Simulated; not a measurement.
**Run report: C3F6, energy and gradient calculation**

C3F6, SMILES FC(F)=C(F)C(F)(F)F, set up with CCSDT(Q)/STO-6G, RHF, sfX2C.

The geometry comes from this level: PBE0-D4/def2-TZVP.

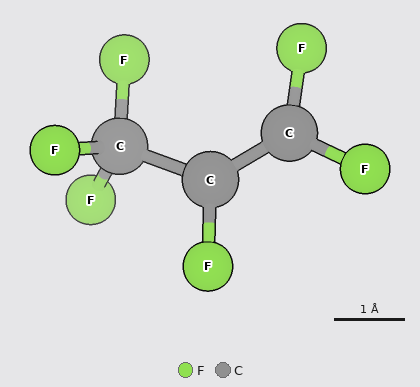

Figure 1. The structure (ball-and-stick view, seen at a tilt). Bond lengths as drawn: C–C 1.33 to 1.50 Å and C–F 1.30 to 1.34 Å.

## Input file
```yaml
crystal:
  periodic: [false, false, false]
  atoms:
    - {symbol: F, position_ang: [2.023520, -0.271130, 0.593250]}
    - {symbol: C, position_ang: [1.311770, -0.079850, -0.478440]}
    - {symbol: F, position_ang: [2.048190, -0.035240, -1.552840]}
    - {symbol: C, position_ang: [-0.006940, 0.057990, -0.514960]}
    - {symbol: F, position_ang: [-0.607110, 0.248910, -1.687470]}
    - {symbol: C, position_ang: [-0.955770, 0.025720, 0.641250]}
    - {symbol: F, position_ang: [-1.850240, -0.954150, 0.485310]}
    - {symbol: F, position_ang: [-1.637730, 1.171760, 0.718770]}
    - {symbol: F, position_ang: [-0.325700, -0.164010, 1.795120]}
basis:
  gaussian:
    orbitals: STO-6G.json
    fitting: {mean_field: cc-pVTZ-jkfit, correlation: def2-SVP-rifit.json}
    nuclear_model: gaussian
hamiltonian: {pseudopotentials: {relativity: scalar}}
correlation: {method: ccsdt_q, electrons: outside_noble_gas}
accuracy: high
scf: {lower_state_search: light}
output: {forces: true, orbitals: {seedname: orbitals}}
```

Run on 1 thread of Arm Neoverse V2, 24 GiB of memory available, shared host.

Command:
```bash
dft run job.yaml --threads 1 --pin off --max-ram 3480MiB --events-out events.jsonl --progress --plain --runs-dir runs
```

## The program's output
```
Functional definition: HF
  name "HF"
  exchange = exact_x
  correlation = 0
711 factors; integrals over basis functions are off by at most 1.8e-4 eV
432 factors; integrals over basis functions are off by at most 8.7e-2 eV
mean field evaluation 1: about -19243.7520 eV, gradient 5.2e1 eV
mean field evaluation 2: about -19251.8622 eV, gradient 1.7e1 eV
mean field evaluation 4: about -19252.7250 eV, gradient 8.7e-1 eV
mean field evaluation 8: about -19243.7527 eV, gradient 5.1e1 eV
mean field -19252.72964689 eV, -707.5247645542 hartree, gradient 1.8e-8 eV, S^2 0.000000; 0 other end points of the search recorded, 0 dependent functions left out; unrestricted orbitals would lower it
mean field evaluation 16: about -19252.7574 eV, gradient 2.6e-1 eV
9 core orbitals not correlated: weight in the atoms' cores, before any rotation towards them, 1.000 or more for the frozen orbitals, at most 0.000 for the correlated occupied ones
reference -19252.72964689 eV, -707.5247645542 hartree; 27, 27 occupied and 9, 9 virtual orbitals, 432 factors
Error: the run needs more than the 3.39 GiB of memory given, because the steps of its equations don't fit beside its arrays
```

## Outcome

```tsv
quantity	value
outcome	refused by the program
```

## What went wrong

The program refused the input: “the run needs more than the 3.39 GiB of memory given, because the steps of its equations don't fit beside its arrays”

The run behind this (9 atoms in its input) lasted 5.4 min of wall time on one thread of Arm Neoverse V2. The machine was shared with other jobs. The program was a development build.
